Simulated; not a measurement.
# I(V) of Ru(0001) + 1 ML S (hollow) / vacuum / Ru(0001), part 2 of 2

Wanted: I(V), the biased transmission and the potential profile of Ru(0001) + 1 ML S (hollow) / vacuum / Ru(0001).

unnamed code; plane-wave DFT, PBE, PAW files; relaxation of a short slab with its outermost layers held (the session's first sound run).

So far. Step 2 (Relaxation of a short slab): The largest force component on a free atom ends at 0.026 eV/Å, under the tolerance of 0.03, after 4 steps.

## (3) Current against voltage

This step: plane-wave DFT, PBE, PAW files; density and current solved under bias between two reservoirs (Landauer), middle relaxed in a short slab, bulk layers laid on.

System of this step: Ru(0001) + 1 ML S (hollow) / vacuum / Ru(0001). The cell holds 24 atoms: 23 Ru and 1 S. Its edges and angles: a = 2.706 Å, b = 2.706 Å, c = 65.736 Å, α = 90.0°, β = 90.0°, γ = 120.0°. It derives from Ru. Regions: left lead, 13 atoms (12 Ru and 1 S); right lead, 11 atoms (11 Ru). Vacuum lies along c.

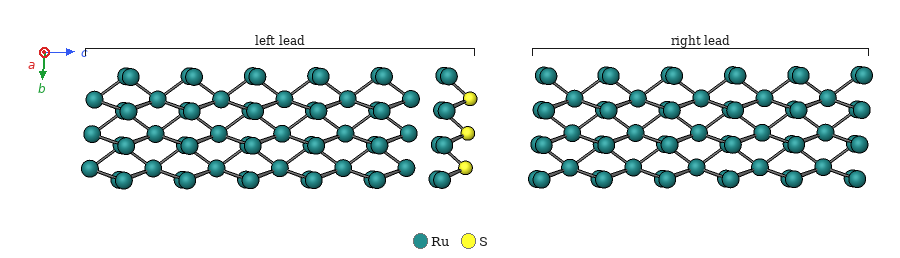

The cell of this step (ruthenium teal, sulfur yellow). Bonds to atoms that aren't drawn are left out. 1×3×1 cells are drawn. Some periodic images of atoms are drawn too.

The input, input.yaml:

```yaml
crystal:
  lattice:
    - [2.7058, 0.0, 0.0]
    - [-1.3529, 2.3432915376, 0.0]
    - [0.0, 0.0, 65.7364039244]
  atoms:
    - { symbol: Ru, position: [0.3333333333, 0.6666666667, 0.106485898] }
    - { symbol: Ru, position: [0.0, 0.0, 0.1390546098] }
    - { symbol: Ru, position: [0.3333333333, 0.6666666667, 0.1716233217] }
    - { symbol: Ru, position: [0.0, 0.0, 0.2041920336] }
    - { symbol: Ru, position: [0.3333333333, 0.6666666667, 0.2367607455] }
    - { symbol: Ru, position: [0.0, 0.0, 0.2693294574] }
    - { symbol: Ru, position: [0.3333333333, 0.6666666667, 0.3018981693] }
    - { symbol: Ru, position: [0.0, 0.0, 0.3344668812] }
    - { symbol: Ru, position: [0.3333333333, 0.6666666667, 0.3670355931] }
    - { symbol: Ru, position: [0.0, 0.0, 0.3996043049] }
    - { symbol: Ru, position: [0.3333333333, 0.6666666667, 0.4320823069] }
    - { symbol: Ru, position: [0.0, 0.0, 0.4663754502] }
    - { symbol: S, position: [0.3333333333, 0.6666666667, 0.4929141331] }
    - { symbol: Ru, position: [0.0, 0.0, 0.5687520467] }
    - { symbol: Ru, position: [0.3333333333, 0.6666666667, 0.6003956951] }
    - { symbol: Ru, position: [0.0, 0.0, 0.6329644069] }
    - { symbol: Ru, position: [0.3333333333, 0.6666666667, 0.6655331188] }
    - { symbol: Ru, position: [0.0, 0.0, 0.6981018307] }
    - { symbol: Ru, position: [0.3333333333, 0.6666666667, 0.7306705426] }
    - { symbol: Ru, position: [0.0, 0.0, 0.7632392545] }
    - { symbol: Ru, position: [0.3333333333, 0.6666666667, 0.7958079664] }
    - { symbol: Ru, position: [0.0, 0.0, 0.8283766783] }
    - { symbol: Ru, position: [0.3333333333, 0.6666666667, 0.8609453902] }
    - { symbol: Ru, position: [0.0, 0.0, 0.893514102] }
kpoints:
  mp_grid: { grid: [8, 8, 1] }
hamiltonian:
  xc: pbe
scf:
  occupations: { method: fermi_dirac, width: 0.1 }
  max_iter: 80
output:
  current_voltage:
    leads: [[3, 5], [19, 21]]
    bias: [0.5, -0.5, 1.0, -1.0]
    kmesh: [18, 18]
    de: 0.036
    electrode_ends: [12, 13]
  write_potential: true
  write_density: true
  volumetric_format: npy
  elf: true
```

On the command line:

```sh
dft run input.yaml --threads 4 --pin off --max-ram 15360MiB --backend cpu --events-out ev --progress --plain --runs-dir out
```

Numbers of over 12 decimals in the logs are rounded to 6 here.

Log:

```text
[...]
Crystal: 24 atoms, lattice volume = 416.800 Å³
Basis set: ecut = 420 eV, 8229 PW (Γ)
Bands: 225, of which v1, the nominal top of the filled ones, is band 187 counted from 1 (186 counted from 0)
Symmetry: 6 space group operations
[...]
k-points: 10 of 64 (time reversal used)
[...]
SCF iter   1: F=—  HF=-136110.107040 eV  |F-HF|=—  |Δ(HF+E_count)|=         —  Δρ=3.36e-2  dr2=1.01e3  ethr=1.77e-3  ⟨swp⟩=6.9  Hψ=8818  notcnv=0  defer=13
[...]
SCF iter  10: F=-136108.887547 eV  HF=-136108.887547 eV  |F-HF|=1.04e-8  |Δ(HF+E_count)|=   2.48e-8  Δρ=1.95e-6  dr2=4.64e-8  ethr=2.67e-11  ⟨swp⟩=8.4  Hψ=6875  notcnv=0
SCF 1 converged in 10 iterations: F = -136108.887547 eV  dr2 = 4.64e-8
[...]
bias +0 V, iteration  1: dr2 3.48e-1 eV, mean Fermi level 16.9536 eV
bias +0 V, iteration  2: dr2 2.81e-2 eV, mean Fermi level 16.9599 eV
bias +0 V, iteration  3: dr2 2.77e-3 eV, mean Fermi level 16.9582 eV
bias +0 V, iteration  4: dr2 3.75e-4 eV, mean Fermi level 16.9587 eV
bias +0 V, iteration  5: dr2 1.30e-5 eV, mean Fermi level 16.9591 eV
bias +0 V, iteration  6: dr2 1.07e-6 eV, mean Fermi level 16.9591 eV
bias +0 V, iteration  7: dr2 1.40e-7 eV, mean Fermi level 16.9591 eV
bias +0 V, iteration  8: dr2 1.39e-8 eV, mean Fermi level 16.9592 eV
bias +0.5 V, iteration  1: dr2 6.21e2 eV, mean Fermi level 16.9665 eV
bias +0.5 V, iteration  2: dr2 1.13e2 eV, mean Fermi level 16.9548 eV
bias +0.5 V, iteration  3: dr2 5.34e-1 eV, mean Fermi level 16.9486 eV
bias +0.5 V, iteration  4: dr2 9.19e-3 eV, mean Fermi level 16.9471 eV
bias +0.5 V, iteration  5: dr2 6.77e-4 eV, mean Fermi level 16.9477 eV
bias +0.5 V, iteration  6: dr2 1.00e-4 eV, mean Fermi level 16.9473 eV
bias +0.5 V, iteration  7: dr2 3.51e-6 eV, mean Fermi level 16.9473 eV
bias +0.5 V, iteration  8: dr2 2.11e-7 eV, mean Fermi level 16.9473 eV
bias +0.5 V, iteration  9: dr2 5.37e-8 eV, mean Fermi level 16.9473 eV
bias -0.5 V, iteration  1: dr2 6.26e-3 eV, mean Fermi level 16.9712 eV
bias -0.5 V, iteration  2: dr2 5.07e-4 eV, mean Fermi level 16.9718 eV
bias -0.5 V, iteration  3: dr2 1.19e-5 eV, mean Fermi level 16.9721 eV
bias -0.5 V, iteration  4: dr2 1.80e-5 eV, mean Fermi level 16.9718 eV
bias -0.5 V, iteration  5: dr2 3.86e-7 eV, mean Fermi level 16.9719 eV
bias -0.5 V, iteration  6: dr2 1.27e-7 eV, mean Fermi level 16.9719 eV
bias -0.5 V, iteration  7: dr2 1.52e-8 eV, mean Fermi level 16.9719 eV
bias +1 V, iteration  1: dr2 1.27e-1 eV, mean Fermi level 16.9336 eV
bias +1 V, iteration  2: dr2 3.17e-2 eV, mean Fermi level 16.9348 eV
bias +1 V, iteration  3: dr2 5.76e-3 eV, mean Fermi level 16.9353 eV
bias +1 V, iteration  4: dr2 2.20e-4 eV, mean Fermi level 16.9354 eV
bias +1 V, iteration  5: dr2 2.61e-5 eV, mean Fermi level 16.9354 eV
bias +1 V, iteration  6: dr2 1.60e-5 eV, mean Fermi level 16.9350 eV
bias +1 V, iteration  7: dr2 2.91e-6 eV, mean Fermi level 16.9350 eV
bias +1 V, iteration  8: dr2 1.92e-7 eV, mean Fermi level 16.9351 eV
bias +1 V, iteration  9: dr2 5.18e-8 eV, mean Fermi level 16.9351 eV
bias -1 V, iteration  1: dr2 2.95e-2 eV, mean Fermi level 16.9831 eV
bias -1 V, iteration  2: dr2 6.87e-3 eV, mean Fermi level 16.9839 eV
bias -1 V, iteration  3: dr2 1.41e-4 eV, mean Fermi level 16.9846 eV
bias -1 V, iteration  4: dr2 2.10e-5 eV, mean Fermi level 16.9846 eV
bias -1 V, iteration  5: dr2 4.05e-5 eV, mean Fermi level 16.9842 eV
bias -1 V, iteration  6: dr2 6.74e-6 eV, mean Fermi level 16.9843 eV
bias -1 V, iteration  7: dr2 3.95e-7 eV, mean Fermi level 16.9844 eV
bias -1 V, iteration  8: dr2 3.11e-8 eV, mean Fermi level 16.9844 eV
transmission: 193 of 1924 steps passed
transmission: 385 of 1924 steps passed
[...]
transmission: 1961 of 1961 steps passed
[...]
SCF converged after 10 iterations
Free energy (F): -136108.887547 eV
[...]
Internal energy: -136108.218840 eV  (E = F + TS)
E sigma→0 (E₀):  -136108.553193 eV
Entropy (-TS):   -0.668707 eV (-27.863 meV/atom)
Fermi energy:    16.946159 eV
[...]
--- Band table (eV; the first three rows and the last of 10) ---
  k-point 0: bands = [... 183 lower, 15.7510, 15.7510, 15.9838, 15.9838, 16.0456, 16.0456, 16.1099, 16.3526, ... 34 higher]
  k-point 1: bands = [... 183 lower, 15.4875, 15.5348, 15.5897, 15.6155, 15.7816, 15.8855, 15.9071, 15.9226, ... 34 higher]
  k-point 2: bands = [... 183 lower, 16.1832, 16.1973, 16.2228, 16.3221, 16.3430, 16.3879, 16.4587, 16.4626, ... 34 higher]
  k-point 9: bands = [... 183 lower, 17.4303, 17.6085, 17.6131, 17.6482, 17.8547, 17.8618, 17.8730, 17.8824, ... 34 higher]
--- Current–voltage curve ---
  leads      : [3, 5] from 7.00 to 28.40 and [19, 21] from 39.47 to 58.74 Å, reservoirs outside 20.62 and 46.47
  electrodes : end at 32.40 and 37.39 Å
  density    : 249 bands, filled at a thermal energy of 1.000e-1 eV; current at 300 K
  bias (V)   current (A)   every other point   every other energy   edges, levels   drop (V)   electrons moved   misfit (meV)   iterations
        +0      0.0000e0            0.0000e0             0.0000e0        0.0000e0     +0.000            0.00e0           60.9   8
      +0.5     3.0882e-7           3.2913e-7            3.0765e-7       2.1274e-9     +0.495           7.02e-3           56.0   9
      -0.5    -2.9317e-7          -2.0662e-7           -2.9383e-7      2.4497e-10     -0.492          -6.98e-3           63.4   7
        +1     3.8114e-7           3.0357e-7            3.8020e-7       1.1452e-8     +0.991           1.44e-2           52.1   9
        -1    -7.2015e-7          -7.0262e-7           -7.1831e-7       3.8409e-8     -0.987          -1.42e-2           64.7   8
  At 0 V the conductance is 6.4429e-7 S, 1.0162e13 S/m².
```

It took 17 min on 4 threads of Arm Neoverse V1, shared host; peak memory 2.9 GiB; 48 min of CPU time.

This step gave:

```yaml
free_energy: -136108.8875 eV
energy_at_zero_smearing: -136108.5532 eV
fermi_energy: 16.95 eV
conductance_at_0_v: 1.02e13 S/m²
conductance_at_0_v_per_cell: 0.008315 G₀
current_at_0p5_v: 3.09e-7 A
voltage_drop_at_0p5_v: 0.4949 V
current_at_minus_0p5_v: -2.93e-7 A
voltage_drop_at_minus_0p5_v: -0.4919 V
current_at_1_v: 3.81e-7 A
voltage_drop_at_1_v: 0.9911 V
current_at_minus_1_v: -7.20e-7 A
voltage_drop_at_minus_1_v: -0.9869 V
cell_area: 6.340 Å²
i_v_at_the_lowest_positive_bias_per_cell: 0.007971 G₀
```

Cell area 6.340 Å². Table of current through one cell, I by bias:

| bias (V) | current through one cell, I (μA) |
| --- | --- |
| -1.000 | -0.720 |
| -0.500 | -0.293 |
| 0.000 | 0 |
| 0.500 | 0.309 |
| 1.000 | 0.381 |

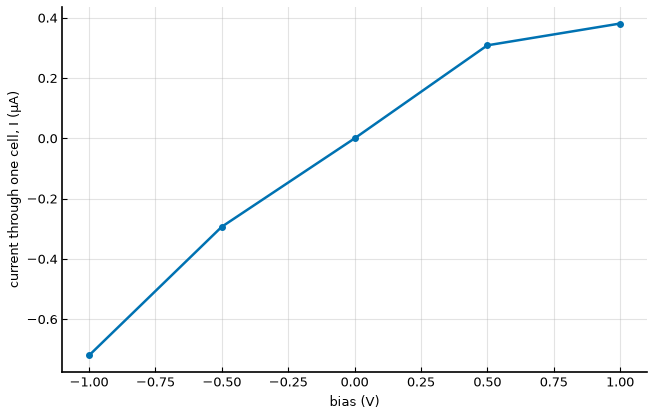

Current through one cell, I against bias.

Curves for up to five of the biases; the window between the two Fermi levels is ±V/2. Transmission per spin, zone mean against energy, zero at the mean Fermi level; read off at these points:

| energy (eV) | 0 V | 0.5 V | -0.5 V | 1 V | -1 V |
| --- | --- | --- | --- | --- | --- |
| -0.70 | - | - | - | 0.00651 | 0.00231 |
| -0.60 | - | - | - | 0.00576 | 0.00385 |
| -0.50 | - | 0.00399 | 0.00191 | 0.00664 | 0.00235 |
| -0.40 | - | 0.00692 | 0.00433 | 0.00395 | 0.00634 |
| -0.32 | - | 0.00623 | 0.0156 | 0.00323 | 0.00537 |
| -0.30 | - | 0.00627 | 0.0100 | 0.00415 | 0.00440 |
| -0.25 | 0.00417 | 0.0128 | 0.00604 | 0.00210 | 0.00452 |
| -0.22 | 0.00462 | 0.00897 | 0.00609 | 0.00328 | 0.00555 |
| -0.20 | 0.00432 | 0.00719 | 0.00681 | 0.00382 | 0.00586 |
| -0.10 | 0.00464 | 0.00550 | 0.00787 | 0.00396 | 0.0217 |
| 0.00 | 0.0115 | 0.00793 | 0.00490 | 0.0256 | 0.00910 |
| 0.10 | 0.00787 | 0.00392 | 0.00569 | 0.00311 | 0.0170 |
| 0.14 | 0.00841 | 0.00422 | 0.00622 | 0.00330 | 0.00814 |
| 0.20 | 0.00618 | 0.0171 | 0.0106 | 0.00392 | 0.00754 |
| 0.25 | 0.00624 | 0.0253 | 0.0172 | 0.00463 | 0.00842 |
| 0.30 | - | 0.00922 | 0.0124 | 0.00926 | 0.00803 |
| 0.40 | - | 0.00746 | 0.00891 | 0.00471 | 0.00591 |
| 0.50 | - | 0.00677 | 0.00963 | 0.00857 | 0.0192 |
| 0.58 | - | - | - | 0.0177 | 0.0144 |
| 0.60 | - | - | - | 0.0140 | 0.0140 |
| 0.70 | - | - | - | 0.00649 | 0.0161 |

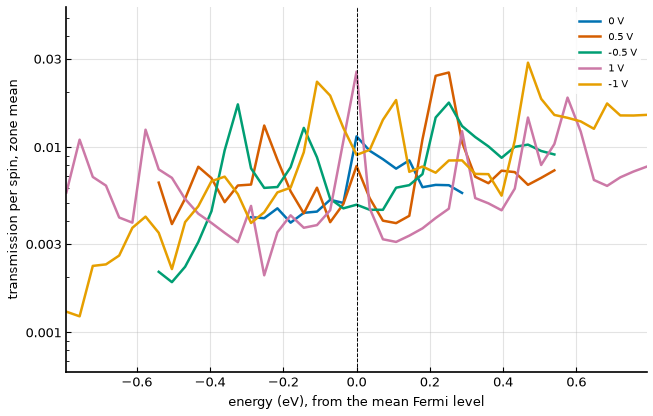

Transmission per spin, zone mean, plotted against energy.

The open channels of the leads at 0 V, zone mean by energy, zero at the Fermi level:

| energy (eV) | channels left | channels right |
| --- | --- | --- |
| -0.288 | 1.34 | 1.34 |
| -0.252 | 1.30 | 1.38 |
| -0.216 | 1.38 | 1.38 |
| -0.180 | 1.41 | 1.38 |
| -0.144 | 1.49 | 1.49 |
| -0.108 | 1.45 | 1.45 |
| -0.072 | 1.47 | 1.43 |
| -0.036 | 1.43 | 1.40 |
| 0.000 | 1.41 | 1.40 |
| 0.036 | 1.41 | 1.41 |
| 0.072 | 1.41 | 1.41 |
| 0.108 | 1.41 | 1.41 |
| 0.144 | 1.40 | 1.40 |
| 0.180 | 1.28 | 1.28 |
| 0.216 | 1.30 | 1.30 |
| 0.252 | 1.30 | 1.28 |
| 0.288 | 1.23 | 1.34 |

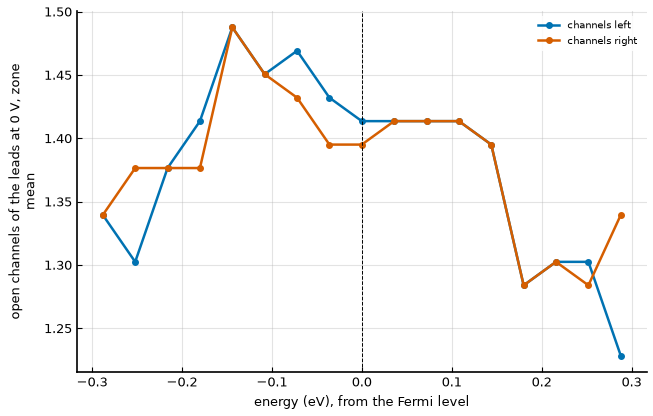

Open channels of the leads at 0 V, zone mean, plotted against energy.

The Hartree potential energy less that at 0 V, planar mean by z:

| z (Å) | 0.5 V (eV) | -0.5 V (eV) | 1 V (eV) | -1 V (eV) |
| --- | --- | --- | --- | --- |
| 5 | 0.220 | -0.220 | 0.440 | -0.440 |
| 10 | 0.238 | -0.238 | 0.476 | -0.475 |
| 15 | 0.238 | -0.237 | 0.475 | -0.473 |
| 20 | 0.237 | -0.233 | 0.473 | -0.466 |
| 25 | 0.234 | -0.233 | 0.471 | -0.470 |
| 30 | 0.229 | -0.230 | 0.470 | -0.469 |
| 35 | -0.111 | 0.103 | -0.211 | 0.213 |
| 40 | -0.257 | 0.256 | -0.523 | 0.519 |
| 45 | -0.259 | 0.258 | -0.520 | 0.519 |
| 50 | -0.259 | 0.261 | -0.520 | 0.522 |
| 55 | -0.263 | 0.262 | -0.524 | 0.525 |
| 60 | -0.261 | 0.262 | -0.524 | 0.524 |
| 65 | -0.0478 | 0.0459 | -0.101 | 0.0908 |

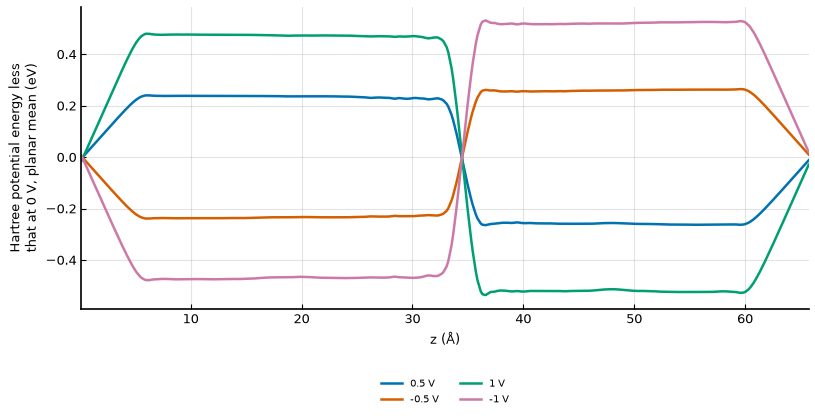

Hartree potential energy less that at 0 V, planar mean against z.

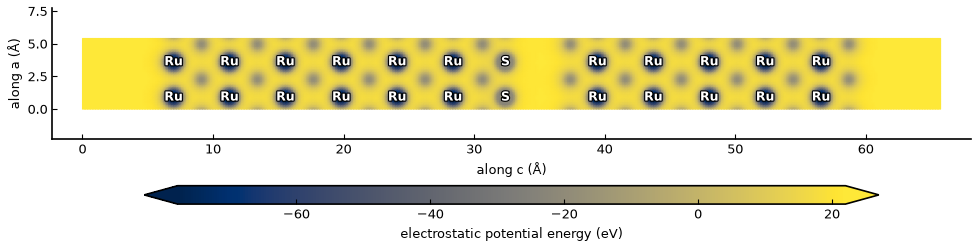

Electrostatic potential energy in the ca plane at fractional y = 0.667, with atoms of Ru and S within 0.2 Å of it. With pseudopotentials it is smooth inside the atoms' cores, unlike the true potential.

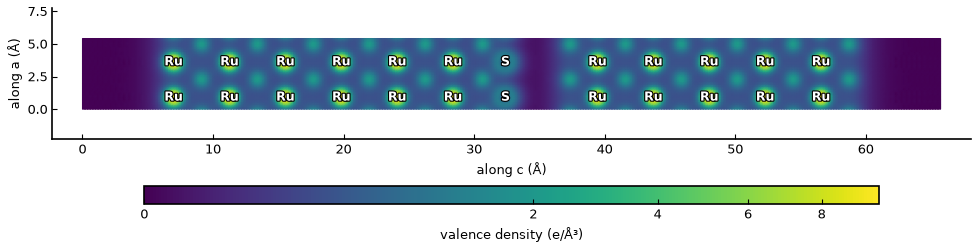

Valence density in the ca plane at fractional y = 0.667, with atoms of Ru and S within 0.2 Å of it. It is the smooth field of the valence electrons, not physical close to the nuclei. The colour scale is stretched toward low values.

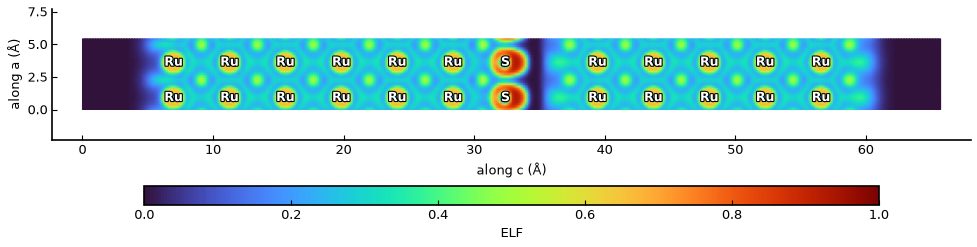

ELF in the ca plane at fractional y = 0.667, with atoms of Ru and S within 0.2 Å of it. It is the smooth field of the valence electrons, not physical close to the nuclei.

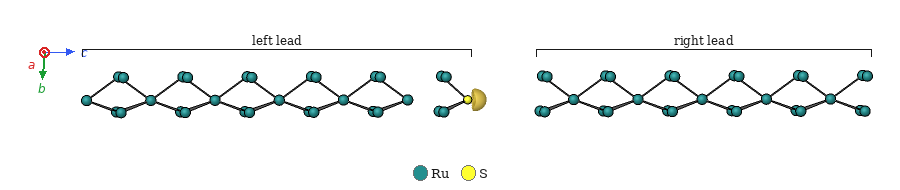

Surface of ELF = 0.85. Bonds to atoms that aren't drawn are left out.

The biased cycles converged, and the potential of a lead differs from one period to the next by at most 65 meV, more than the few hundredths of an eV wanted.

By hand: at 1 V the transmission averages 0.00583 per spin between −V/2 and V/2, so I ≈ G0 T V = 7.748×10⁻⁵ S × 0.00583 × 1 V = 4.5e-7 A, against 3.8e-7 A from the program's sum. The plain mean is rough: it gives the window sharp edges and knows nothing of levels between the steps.

## (4) Slope of the curve

This step: plane-wave DFT, PBE, PAW files; density and current solved under bias between two reservoirs (Landauer), differences of the sweep.

dI/dV by differences against bias:

| bias (V) | dI/dV by differences (G0 a cell) |
| --- | --- |
| -0.750 | 0.0110 |
| -0.250 | 0.00757 |
| 0.250 | 0.00797 |
| 0.750 | 0.00187 |

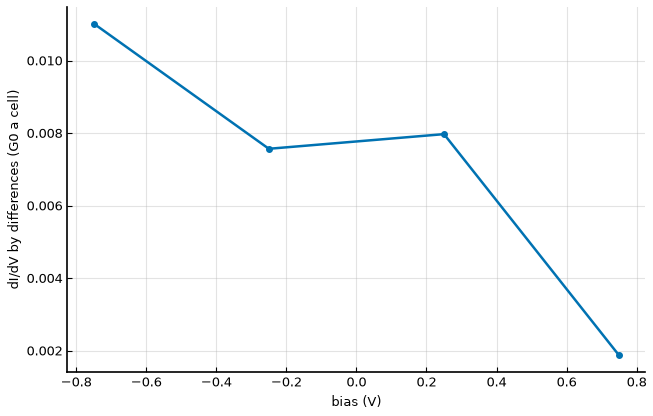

dI/dV by differences against bias.

Rectification, by row:

| \|V\| (V) | I(+V) / \|I(-V)\| |
| --- | --- |
| 0.5 | 1.053 |
| 1 | 0.5293 |

## (5) What came out

| Property | Result |
| --- | --- |
| conductance at 0 V | 1.0e13 S/m² |
| current density at -1 V | -1.14e13 A/m² |
| current density at -0.5 V | -4.62e12 A/m² |
| current density at 0.5 V | 4.87e12 A/m² |
| current density at 1 V | 6.01e12 A/m² |
| voltage drop at 1 V | 0.991 V |

In words: The junction passes 6.0e12 A/m² at 1 V and has a conductance of 1.0e13 S/m² at 0 V. With 0.0083 G0 per surface cell the junction is in the tunnelling regime. 99.1 % of the bias falls between the cuts in the two leads at 1 V, the rest at the reservoirs. From 0.5 to 1 V in size, I/V changes by a factor of 0.62 on the positive branch (sublinear) and 1.2 on the negative one (superlinear). At ±1 V the current is 1.9 times larger when the upper lead has the higher Fermi level, and the half mesh gives the same sense (2.3). The leads' potential fails to repeat by up to 65 meV, more than the few hundredths of an eV wanted. On every other k-point the current differs by up to 30 % (at -0.5 V), so the mesh isn't converged. After relaxation the S layer stands 1.7 Å over the lower face and 5.0 Å under the upper one. A full monolayer in a 1×1 cell is an idealisation; many of these adsorbates order at lower coverage.

[Logs are printed without paths, hosts, clocks, repeated set-up lines and the standing remarks that a program may print on its own settings, such as how far it seeks lower states.]

[Hosts, paths, dates, database ids (printed as entryN), source tags and the programs' standing remarks are cut or masked in the printed files.]
